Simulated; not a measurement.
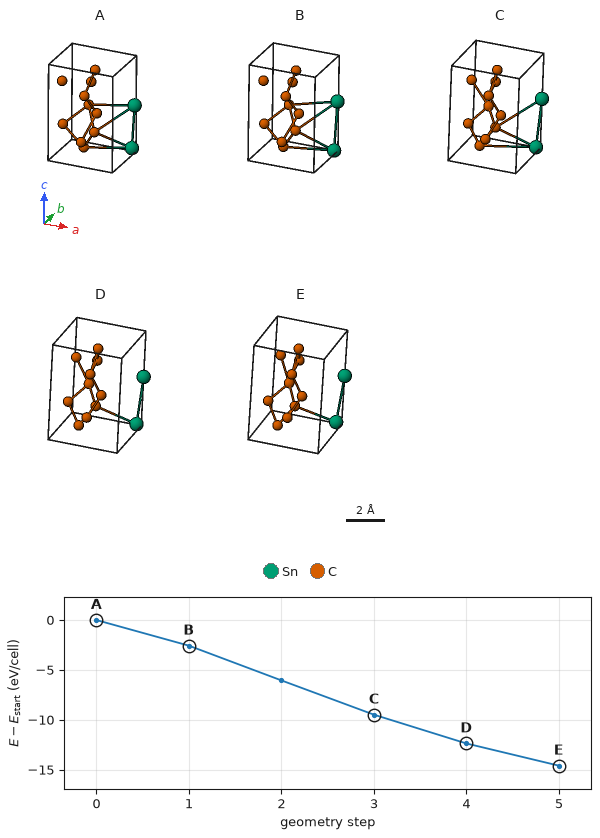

Frames of a relaxation of solid SnC5 (a generated structure, set up in P1) (coarse preliminary run), marked on the history of the run. A ball-and-stick model of the cell of the calculation, seen slightly off an axis.

The calculation used DFT PBE, scalar-relativistic, plane waves, PAW. (plane-wave cutoff 420 eV; k-point mesh 6 × 6 × 4; occupations gaussian; smearing width 0.2 eV; no spin polarisation; cell and atoms relaxed; force threshold 0.025 eV/Å; at most 60 steps)

> Describe the path.

The run was cut off at its time limit before the relaxation converged, so the last structure is only a point on the way. After 5 geometry steps the energy has fallen by 14.584 eV per cell of the calculation. Largest force component: 6.1 eV/Å at the start, 3 eV/Å at the end. Pressure: 8.90 GPa at the start and 4.21 GPa at the end. A C atom moves most relative to the cell: 0.79 Å along [3 2 0]. By element the largest moves are C 0.79 Å, Sn 0.29 Å. The drawn cell changes as follows: a 4.825 → 5.284 Å (+9.5 %), b 4.966 → 5.337 Å (+7.5 %), c 5.241 → 5.087 Å (−2.9 %), α 88.6° → 80.5°, β 88.9° → 89.5°, γ 120.0° → 121.2°; the volume changes by +10.7 %. Some distances before and after: C–C 1.941 → 2.976 Å, C–C 2.021 → 3.030 Å, C–Sn 2.562 → 3.281 Å, C–C 1.970 → 1.379 Å. New bonds form: C–C (1.97 → 1.38 Å), C–C (2.11 → 1.52 Å). Among the angles between lasting bonds that change: C–C–C 150.6° → 121.6°, Sn–C–C 78.5° → 105.0°, C–C–C 84.6° → 108.3°. The space group stays P1 (No. 1). From step 0 to 1: a Sn atom moves most (0.19 Å), volume +4.0 %, energy −2.566 eV per cell of the calculation. From step 1 to 3: a C atom moves most (0.35 Å), volume +4.0 %, energy −6.910 eV per cell of the calculation. From step 3 to 4: a C atom moves most (0.21 Å), volume +1.8 %, energy −2.884 eV per cell of the calculation. From step 4 to 5: a C atom moves most (0.22 Å), volume +0.5 %, energy −2.224 eV per cell of the calculation.

| step | E − E(0), meV/atom | largest force component, eV/Å | pressure, GPa | volume, Å³/atom |
| --- | --- | --- | --- | --- |
| 0 | 0.00 | 6.0781 | 8.90 | 9.056 |
| 1 | -213.85 | 3.5703 | 1.34 | 9.420 |
| 2 | -503.68 | 3.1811 | 7.19 | 9.560 |
| 3 | -789.67 | 3.9917 | 7.11 | 9.795 |
| 4 | -1030.04 | 3.0328 | 2.57 | 9.973 |
| 5 | -1215.36 | 2.9964 | 4.21 | 10.021 |

The PBE cell relaxation behind this (12 atoms in its input) was stopped at its time limit after 9.8 min of wall time on one thread of Arm Neoverse N1, with a peak memory of 0.53 GiB. Launch command: `dft run input.yaml --threads 1 --pin off --max-ram 2560MiB --backend cpu --events-out ev --progress --plain --runs-dir out`. The host was shared with other jobs. The program was a development build.
